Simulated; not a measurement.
Single-point calculation, with input and output: Co

The run: single-point calculation of Co (P6₃/mmc, 2 atoms in the cell). Method and program: DFT, PBEsol, PAW with the program's default frozen-core files, scalar-relativistic, spin-polarised.

Its volume is 1.03 times that of the source entry. It belongs to a series of runs on one base structure; here: volume scaled by 1.029, to set the pressure. Figures and captions count atoms from 1; the log counts them from 0 in places.

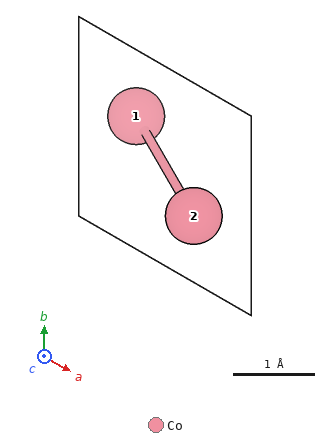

**Figure 1.** The input geometry (ball-and-stick view of the cell of the calculation, along the c axis; atoms are numbered from 1 in the order of the input). An atom can appear more than once, as a periodic image.

## Summary

- outcome: converged
- space group (tolerance 0.01 Å): P6₃/mmc (194)
- electrons treated: 34
- free energy: −10185.9913 eV
- Fermi energy: 18.877 eV
- net moment of the cell: 3.18 μB
- integrated absolute moment: 3.47 μB
- pressure: −6.61 GPa
- largest force (length of the vector): under 0.001 eV/Å
- hardware: 2 threads of Intel Xeon (Granite Rapids), 32 GiB of memory available, shared host
- wall time: 4.8 s (CPU time 9 s)
- peak memory: 0.5 GiB

## Remarks

The cell is under a tension of 6.6 GPa at this level, so it is not at its equilibrium volume.

## Input
```yaml
crystal:
  lattice:
    - [2.4796115476, 0.0, 0.0]
    - [-1.2398057738, 2.1474065917, 0.0]
    - [0.0, 0.0, 4.0097528041]
  atoms:
    - { symbol: Co, position: [0.3333333333, 0.6666666667, 0.25], spin: 1.7 }
    - { symbol: Co, position: [0.6666666667, 0.3333333333, 0.75], spin: 1.7 }
magnetization:
  spin_polarized: true
kpoints:
  mp_grid: { grid: [18, 18, 10] }
scf:
  occupations: { method: fermi_dirac, width: 0.08 }
hamiltonian:
  xc: pbesol
  pseudopotentials: { kind: paw }
output:
  forces: true
  stress: true
  eigenvalues: true
  write_density: true
  write_potential: true
  elf: true
  volumetric_format: npy
```

Command:
```bash
dft run input.yaml --threads 2 --pin off --max-ram 7168MiB --backend cpu --events-out ev --progress --plain --runs-dir out
```

## The program's output
```
Engine: dft, x86_64-unknown-linux-gnu
Pseudopotentials: kind: paw
Pseudopotential: Co, paw, valence charge 17, recommended cutoff 420 eV (normal), Co.paw
Functional definition: PBEsol
  exchange = pbesol_x
  correlation = pbesol_c
Crystal: 2 atoms, lattice volume = 21.351 Å³
Basis set: ecut = 420 eV, 391 PW (Γ), exchange–correlation on 36×36×54 points (8 copies of the dense FFT grid, shifted against one another)
Bands: 23, of which v1, the nominal top of the filled ones, is band 17 counted from 1 (16 counted from 0)
Symmetry: 24 space group operations
Space group: P63/mmc (ITA 194), of the structure as read, at distance tolerance 2.8e-5 Å
Magnetic group: BNS 194.263 (UNI 1493), of the structure as read, at distance tolerance 2.8e-5 Å
k-points: 222 of 3240
Non-local potential: Co, projectors of the file, l = 0: 3, l = 1: 2, l = 2: 3, l = 3: 1
PAW form: soft (Blöchl's): semilocal exchange-correlation on the pseudo side does not see the compensation charge
PAW frozen core: Co, regenerated for the run's functional, and the local potential with it (the file was generated under x = pbe(κ = 0.804, μ = 0.2195149727645171), c = pbe(β = 0.06672455060314922))
PAW one-centre angular grid: Co, 590 points (default); XC on 64 Gauss nodes
Initial density: superposition of atomic densities (chi_scale 0.1, normalization cell)
Starting moments: Σ|m| = 3.4 μB on 2 of 2 sites
Initial wavefunctions: pseudopotential atomic-orbital guess
Functional: x = pbesol(κ = 0.804, μ = 0.12345679012345678), c = pbesol(β = 0.046)
SCF iter   1: F=—  HF=-10185.684379 eV  |F-HF|=—  |Δ(HF+E_count)|=         —  Δρ=1.15e-1 (↑4.65e-2 ↓1.15e-1)  dr2=3.17e0  dr2_m=2.36e-1  M=3.276 μB ∫|m|=3.400 μB  β_m=0.30  ethr=3.10e-3  ⟨swp⟩=5.0  Hψ=37557  notcnv=0
Mixer restart at iter 1: flushing history
preconditioner: auto → none  [metal: Δε(μ)=0.005 eV  Ē_g=9.220 eV  σ=0.080 eV  W_gap=0.02  n_scr=8 (ndim 8)  ℏωp=34.1 eV  f_vac=0.000  D(μ)=1.90/eV (n_scr^D=22)  sad-step TF]
SCF iter   2: F=—  HF=-10184.625690 eV  |F-HF|=—  |Δ(HF+E_count)|=    1.06e0  Δρ=5.42e-2 (↑2.23e-2 ↓5.42e-2)  dr2=2.23e-1  dr2_m=2.69e-1  M=3.365 μB ∫|m|=3.535 μB  β_m=0.37  ethr=3.10e-3  ⟨swp⟩=2.5  Hψ=21598  notcnv=0  defer=81
SCF iter   3: F=—  HF=-10185.228311 eV  |F-HF|=—  |Δ(HF+E_count)|=   6.03e-1  Δρ=2.53e-2 (↑2.53e-2 ↓1.46e-2)  dr2=1.14e-2  dr2_m=7.44e-2  M=3.312 μB ∫|m|=3.527 μB  β_m=0.55  ethr=6.55e-4  ⟨swp⟩=2.1  Hψ=13704  notcnv=0  defer=81
SCF iter   4: F=—  HF=-10185.826831 eV  |F-HF|=—  |Δ(HF+E_count)|=   5.99e-1  Δρ=1.81e-2 (↑1.81e-2 ↓7.52e-3)  dr2=7.78e-2  dr2_m=6.11e-3  M=3.234 μB ∫|m|=3.491 μB  β_m=0.78  ethr=3.34e-5  ⟨swp⟩=2.0  Hψ=20564  notcnv=0  defer=81
SCF iter   5: F=—  HF=-10185.990183 eV  |F-HF|=—  |Δ(HF+E_count)|=   1.63e-1  Δρ=3.97e-3 (↑1.10e-3 ↓3.97e-3)  dr2=8.07e-4  dr2_m=1.20e-3  M=3.182 μB ∫|m|=3.466 μB  β_m=0.85  ethr=3.34e-5  ⟨swp⟩=2.0  Hψ=20451  notcnv=0  defer=81
SCF iter   6: F=—  HF=-10185.991347 eV  |F-HF|=—  |Δ(HF+E_count)|=   1.16e-3  Δρ=6.40e-4 (↑3.06e-4 ↓6.40e-4)  dr2=9.55e-5  dr2_m=5.78e-6  M=3.178 μB ∫|m|=3.469 μB  β_m=0.88  ethr=2.37e-6  ⟨swp⟩=1.6  Hψ=15089  notcnv=0  defer=81
SCF iter   7: F=—  HF=-10185.991322 eV  |F-HF|=—  |Δ(HF+E_count)|=   2.50e-5  Δρ=3.16e-5 (↑2.46e-5 ↓3.16e-5)  dr2=2.09e-7  dr2_m=5.19e-8  M=3.178 μB ∫|m|=3.470 μB  β_m=0.94  ethr=2.81e-7  ⟨swp⟩=1.8  Hψ=14108  notcnv=0  defer=81
SCF iter   8: F=—  HF=-10185.991322 eV  |F-HF|=—  |Δ(HF+E_count)|=   2.30e-7  Δρ=4.57e-6 (↑3.50e-6 ↓4.57e-6)  dr2=1.56e-9  dr2_m=1.88e-9  M=3.178 μB ∫|m|=3.470 μB  β_m=0.89  ethr=6.14e-10  ⟨swp⟩=2.1  Hψ=16192  notcnv=0  defer=81
SCF iter   9: F=-10185.991322 eV  HF=-10185.991322 eV  |F-HF|=2.14e-9  |Δ(HF+E_count)|=   2.85e-9  Δρ=3.77e-6 (↑1.22e-6 ↓3.77e-6)  dr2=3.39e-9  dr2_m=3.33e-10  M=3.178 μB ∫|m|=3.470 μB  ethr=4.59e-12  ⟨swp⟩=5.0  Hψ=53406  notcnv=0
SCF 1 converged in 9 iterations: F = -10185.991322 eV  dr2 = 3.39e-9
  greatest PAW one-centre occupation: 1.001 electrons in one spin orbital (limit 2), on the Co atom at site 1 (counted from 0), in its partial waves of l = 1
```

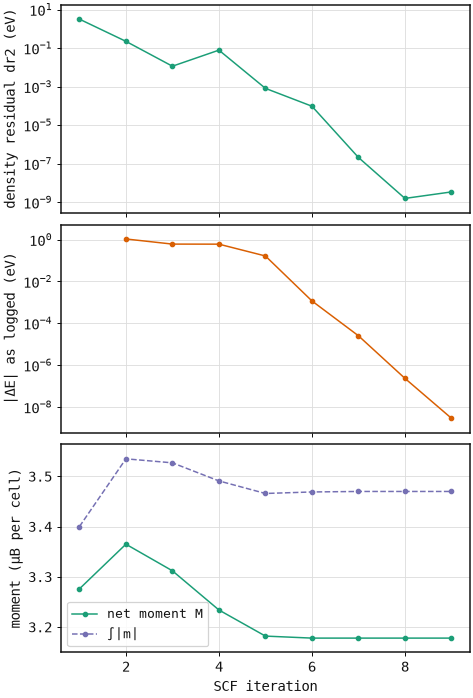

**Figure 2.** Convergence of the self-consistent field: density residual dr2, size of the energy change and magnetic moment against the SCF iteration. The residual falls unevenly and jumps up by a factor of two or more 2 times on the way down. The net moment goes from 3.3 to 3.2 μB per cell.

```
SCF converged after 9 iterations
Magnetization: 3.1775 μB (18.5888 up, 15.4112 down)
Absolute magnetization: 3.4710 μB (∫|ρ↑−ρ↓|, with the PAW one-centre terms)
Spin contamination: 0.0493 ħ² per cell (⟨S²⟩ above its minimum at these occupations)
Per-site moments (μB) at R_I (Å): [(1.656503699819221, 1.0162095131035385), (1.6565036998192206, 1.0162095131035385)]
Free energy (F): -10185.991322 eV
Harris-Foulkes:  -10185.991322 eV  (|F-HF|=2.14e-9)
Internal energy: -10185.955014 eV  (E = F + TS)
E sigma→0 (E₀):  -10185.973168 eV
Entropy (-TS):   -0.036308 eV (-18.154 meV/atom)
Fermi energy:    18.877275 eV
--- Per-component energies (eV) ---
  E_band       = -479.013899
  E_kinetic    = 908.243271
  E_local      = -5617.644104  (includes V_loc(G=0)·N_el)
  E_nonlocal   = 911.102920
  E_hartree    = 2351.045878
  E_xc         = -315.732279
  E_vxc        = -409.331819  (∫ρ·V_xc dr)
  E_paw        = -2964.899829  (= ΣΔE_a)
  E_vpaw       = -973.481764  (= ΣTr[D̂ρ^β])
  E_aug_tail   = 0.000124  (compensation charges beyond the density's cutoff)
  E_ewald      = -5458.447834
  E_core_change = 0.376838  (= ΣΔE_core)
  E_smearing   = -0.036308  (= −TS)
  E_closure    = -0.000000  (closes the sum)
  Σ components = -10185.991322   (vs F -10185.991322, Δ=0.00e0)
--- Forces (eV/Å), atoms counted from 1 ---
  atom   1  Co     0.00000000     0.00000000     0.00000000
  atom   2  Co    -0.00000000    -0.00000000    -0.00000000
  max |Σ_I F_I| component: 2.31e-17 eV/Å
--- Stress (GPa, compression-positive) ---
       -6.659286      -0.000000      -0.000000
       -0.000000      -6.659286      -0.000000
       -0.000000      -0.000000      -6.499267
  P = ⅓ Tr σ = -6.6059 GPa (-66.059 kbar)
--- Band table (eV; the first three rows and the last of 444) ---
  k-point 0 ↑: bands = ["-76.8731", "-76.8109", "-40.4182", "-40.1162", "-40.1162", "-40.0649", "-40.0649", "-40.0637", "9.7038", "13.6032", "16.2503", "16.2727", "16.2727", "16.5998", "16.5998", "16.9627", "16.9627", "18.1117", "18.1117", "18.6358", "25.3096", "40.7188", "43.2799"]
  k-point 1 ↑: bands = ["-76.8715", "-76.8125", "-40.4097", "-40.1150", "-40.1150", "-40.0725", "-40.0662", "-40.0662", "9.8064", "13.5812", "16.2227", "16.2428", "16.2428", "16.5706", "16.5706", "17.0301", "17.0301", "18.1067", "18.1067", "18.2337", "25.9123", "40.6817", "43.3051"]
  k-point 2 ↑: bands = ["-76.8672", "-76.8169", "-40.3848", "-40.1113", "-40.1113", "-40.0981", "-40.0698", "-40.0698", "10.1096", "13.4840", "16.1457", "16.1874", "16.1874", "16.4928", "16.4928", "17.1940", "17.1940", "17.3742", "18.0846", "18.0846", "27.4006", "40.4094", "41.6110"]
  k-point 221 ↓: bands = ["-74.7864", "-74.7864", "-38.3925", "-38.3925", "-38.3140", "-38.3140", "-38.1583", "-38.1583", "16.1919", "16.1919", "16.2643", "16.2643", "17.0711", "17.0711", "18.6844", "18.6844", "19.9960", "19.9960", "25.2650", "25.2650", "26.9863", "26.9863", "29.1808"]
```

## File rho_z.tsv
```
# z_ang	rho[e/angstrom^3]	rho_spin[e/angstrom^3]
# format = dft-planar-average/11
# lattice	2.479611548	0.000000000	0.000000000
# lattice	-1.239805774	2.147406592	0.000000000
# lattice	0.000000000	0.000000000	4.009752804
# sites	2
# site	27	0.000000000	1.431604394	1.002438201
# site	27	1.239805774	0.715802197	3.007314603
0.000000	3.213614e-1	-9.401712e-3
0.148509	3.513519e-1	-3.530701e-3
0.297019	4.739169e-1	1.670756e-2
0.445528	7.794602e-1	5.646469e-2
0.594037	1.442614e0	1.316001e-1
0.742547	2.600613e0	2.660742e-1
0.891056	3.864559e0	4.223554e-1
1.039566	4.209405e0	4.663318e-1
1.188075	3.277866e0	3.487597e-1
1.336584	1.964339e0	1.910553e-1
1.485094	1.052924e0	8.789100e-2
1.633603	5.950318e-1	3.358596e-2
1.782112	3.969455e-1	4.536468e-3
1.930622	3.282475e-1	-7.997483e-3
2.079131	3.282475e-1	-7.997483e-3
2.227640	3.969455e-1	4.536468e-3
2.376150	5.950318e-1	3.358596e-2
2.524659	1.052924e0	8.789100e-2
2.673169	1.964339e0	1.910553e-1
2.821678	3.277866e0	3.487597e-1
2.970187	4.209405e0	4.663318e-1
3.118697	3.864559e0	4.223554e-1
3.267206	2.600613e0	2.660742e-1
3.415715	1.442614e0	1.316001e-1
3.564225	7.794602e-1	5.646469e-2
3.712734	4.739169e-1	1.670756e-2
3.861243	3.513519e-1	-3.530701e-3
```

## File v_z.tsv
```
# z_ang	v_es[eV]	v_tot_up[eV]	v_tot_dn[eV]
# format = dft-planar-average/11
# xc	pbesol
# density_cutoff_ev	1680
# datasets	Co=:simpson_from_first_knot:soft:shift=-648408
# lattice	2.479611548	0.000000000	0.000000000
# lattice	-1.239805774	2.147406592	0.000000000
# lattice	0.000000000	0.000000000	4.009752804
# sites	2
# site	27	0.000000000	1.431604394	1.002438201
# site	27	1.239805774	0.715802197	3.007314603
0.000000	1.806619e1	7.127639e0	6.783486e0
0.148509	1.702011e1	5.845933e0	5.606353e0
0.297019	1.396275e1	2.076252e0	2.050957e0
0.445528	9.525326e0	-3.451789e0	-3.306449e0
0.594037	4.872102e0	-9.377992e0	-9.156748e0
0.742547	1.033563e0	-1.442069e1	-1.418606e1
0.891056	-1.320591e0	-1.759351e1	-1.736389e1
1.039566	-1.811627e0	-1.826337e1	-1.803569e1
1.188075	-3.591225e-1	-1.629007e1	-1.605750e1
1.336584	2.801570e0	-1.207854e1	-1.184599e1
1.485094	7.152424e0	-6.451981e0	-6.257774e0
1.633603	1.184804e1	-5.479678e-1	-4.765373e-1
1.782112	1.572222e1	4.249173e0	4.114180e0
1.930622	1.780499e1	6.808177e0	6.492180e0
2.079131	1.780499e1	6.808177e0	6.492180e0
2.227640	1.572222e1	4.249173e0	4.114180e0
2.376150	1.184804e1	-5.479678e-1	-4.765373e-1
2.524659	7.152424e0	-6.451981e0	-6.257774e0
2.673169	2.801570e0	-1.207854e1	-1.184599e1
2.821678	-3.591225e-1	-1.629007e1	-1.605750e1
2.970187	-1.811627e0	-1.826337e1	-1.803569e1
3.118697	-1.320591e0	-1.759351e1	-1.736389e1
3.267206	1.033563e0	-1.442069e1	-1.418606e1
3.415715	4.872102e0	-9.377992e0	-9.156748e0
3.564225	9.525326e0	-3.451789e0	-3.306449e0
3.712734	1.396275e1	2.076252e0	2.050957e0
3.861243	1.702011e1	5.845933e0	5.606353e0
```

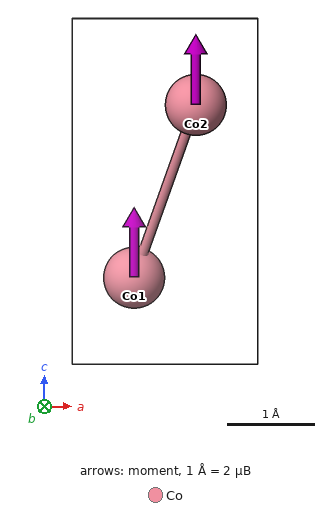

**Figure 3.** Magnetic moments of the sites as pink arrows (ball-and-stick view of the cell of the calculation, along the b axis; atoms are numbered from 1 in the order of the input); small moments hardly show. The run is collinear, so the axis drawn is arbitrary. Site moments: Co1, Co2 (1.66 μB). They are counted near the atoms and needn't add up to the moment of the cell.

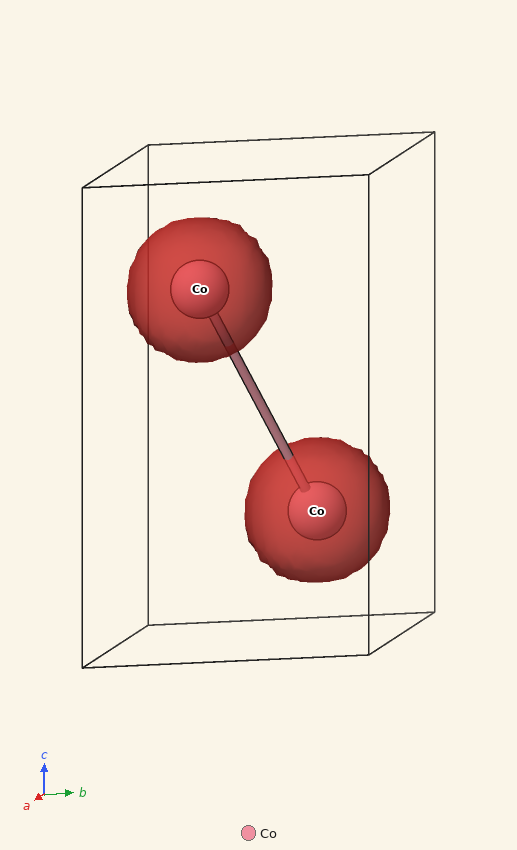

**Figure 4.** Isosurface of the magnetisation density (up minus down) at +0.4 e/Å³ (red), seen slightly off an axis. Sticks mark near contacts. The outline is the cell set on symmetry axes. The cell of the calculation (2 atoms) carries 3.2 μB net. The fields are those of the smooth PAW valence density.

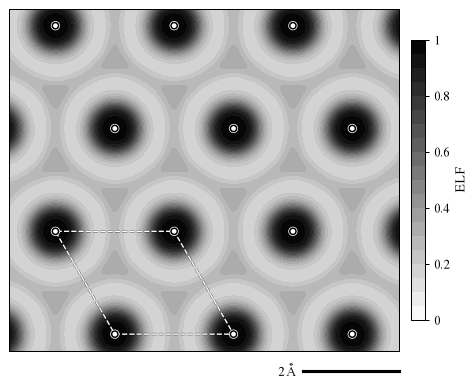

**Figure 5.** ELF on the (001) plane of the conventional cell. Circles mark the nuclei in the plane (Co). Co–Co (2.48 Å): the ELF is about 0.25 at the midpoint (no localised pair between them). The strong features right at Co lie inside the PAW spheres (semicore, d or f shells) and say nothing about bonding.
